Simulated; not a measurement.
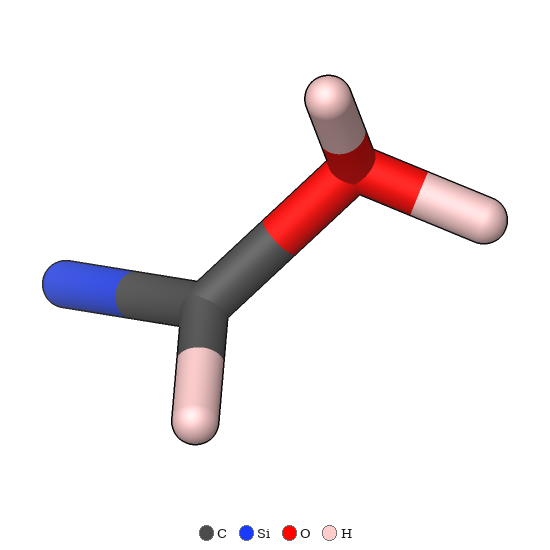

Charge +1, singlet. Computed geometry: PBE0-D4/def2-TZVP optimisation. No frequency run is at hand to confirm it as a minimum. Level of theory: RKS PBE0-D4/def2-TZVPP.

Predict the main results.

The species is CH₃OSi⁺.
- HOMO energy (Kohn–Sham orbital): −12.27 eV
- LUMO energy (Kohn–Sham orbital): −8.22 eV
- HOMO–LUMO gap: 4.05 eV

Cost: the PBE0-D4/def2-TZVPP run behind this (6 atoms in its input) needed 1.4 s of wall time on 2 threads of Arm Neoverse V2. The host was shared, so the time is rough. The program was a development build.
